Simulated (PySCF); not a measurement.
## NMR shielding calculation of B2NH4Cl

System: B2NH4Cl, SMILES BNBCl.
Method: GIAO WP04/pcSseg-2 NMR shielding, non-relativistic, gas phase (PySCF 2.14.0).

The geometry comes from this level: PBE0-D3(BJ)/def2-SVP. Figures and captions count atoms from 1; the log counts them from 0 in places.

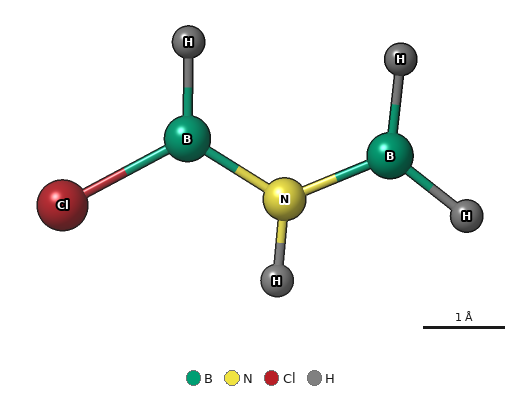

The structure as given in the input (ball-and-stick view, seen on its broad side).

### Key numbers

| quantity | value |
| --- | --- |
| outcome | converged |
| total energy | −574.230052 hartree |
| HOMO | −10.03 eV |
| LUMO | −3.21 eV |
| dipole moment | 1.07 D |
| isotropic shielding, B | 43.8 to 45.7 ppm |
| isotropic shielding, N | 75.2 ppm |
| isotropic shielding, Cl | 772.7 ppm |
| isotropic shielding, H | 25.1 to 26.8 ppm |
| hardware | 1 CPU thread, shared host |
| wall time | 11 s |
| peak memory | 0.9 GiB |

### The input
```
{"job": {"kind": "nmr", "xc": "WP04", "basis": "pcSseg-2", "pop": false}, "charge": 0, "multiplicity": 1}
B     -1.172227     0.678341    -0.000904
N      0.089822     0.089408    -0.267463
B      1.270038     0.300669     0.488167
Cl     2.760882    -0.511530     0.022139
H     -2.105277     0.419359    -0.722698
H     -1.282471     1.421947     0.942256
H      0.163171    -0.535586    -1.066259
H      1.274662     1.024673     1.446481
```

The first line tells a small driver script what to run in PySCF; the rest is the geometry in Å.

Launched with:
```bash
OMP_NUM_THREADS=1 python <driver script> task.json out
```

### What the program printed
```
coarse grid: 7344 points
cycle   1  E = -574.1377499095  dE =  1.603e-01  |g| = 6.247e-01  |ddm| = 1.779e+00
cycle   2  E = -574.0581039906  dE =  7.965e-02  |g| = 8.592e-01  |ddm| = 8.113e-01
cycle   3  E = -574.2105556683  dE = -1.525e-01  |g| = 1.424e-01  |ddm| = 4.470e-01
cycle   4  E = -574.2149212141  dE = -4.366e-03  |g| = 2.659e-02  |ddm| = 1.025e-01
cycle   5  E = -574.2150287732  dE = -1.076e-04  |g| = 1.158e-02  |ddm| = 2.808e-02
cycle   6  E = -574.2150645862  dE = -3.581e-05  |g| = 2.513e-03  |ddm| = 1.183e-02
cycle   7  E = -574.2150662176  dE = -1.631e-06  |g| = 4.125e-04  |ddm| = 2.191e-03
final grid: 66648 points
cycle   8  E = -574.2300428253  dE = -9.401e-05  |g| = 6.926e-03  |ddm| = 3.451e-02
cycle   9  E = -574.2300260402  dE =  1.679e-05  |g| = 1.117e-02  |ddm| = 8.168e-03
cycle  10  E = -574.2300522890  dE = -2.625e-05  |g| = 7.790e-04  |ddm| = 5.263e-03
cycle  11  E = -574.2300524057  dE = -1.167e-07  |g| = 1.786e-04  |ddm| = 6.755e-04
cycle  12  E = -574.2300524131  dE = -7.353e-09  |g| = 4.840e-05  |ddm| = 1.931e-04
cycle  13  E = -574.2300524136  dE = -5.057e-10  |g| = 1.339e-05  |ddm| = 4.269e-05
```

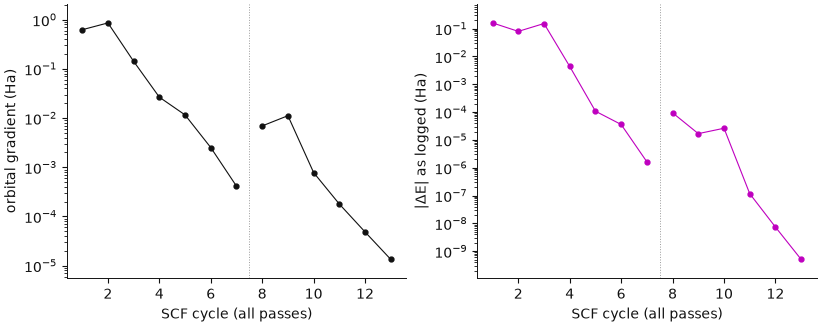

Convergence of the self-consistent field: orbital gradient and size of the energy change against the SCF cycle. The dotted line marks the change from a coarse to the final integration grid. The first 7 cycles use a coarse grid, the final grid takes over at cycle 8, and the field converges after 13 cycles in all.

```
converged SCF energy = -574.2300524136

GIAO shielding tensors (ppm)
atom      isotropic    diamagn.    paramagn.     s11        s22        s33       span
  0 B       43.766     192.323    -148.557      3.707     20.240    107.351    103.644
  1 N       75.228     318.922    -243.694    -65.197     85.026    205.856    271.054
  2 B       45.745     192.995    -147.250     23.638     27.391     86.206     62.568
  3 Cl     772.739    1152.022    -379.283    511.794    887.169    919.252    407.458
  4 H       26.843      29.944      -3.101     25.219     27.018     28.292      3.073
  5 H       26.770      30.220      -3.450     24.601     26.972     28.738      4.137
  6 H       25.108      32.381      -7.273     21.828     25.347     28.150      6.322
  7 H       26.454      29.350      -2.895     24.346     25.535     29.482      5.135
```

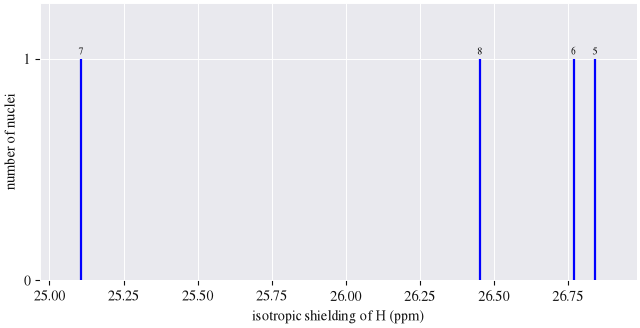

Isotropic shieldings of the hydrogen nuclei in this fixed geometry, labelled by atom number; shielding grows to the right, so chemical shift grows to the left. The least shielded is H7 (25.1 ppm), the most shielded H5 (26.8 ppm).

Hardware used: one thread of Arm Neoverse V1. The machine was shared with other jobs.
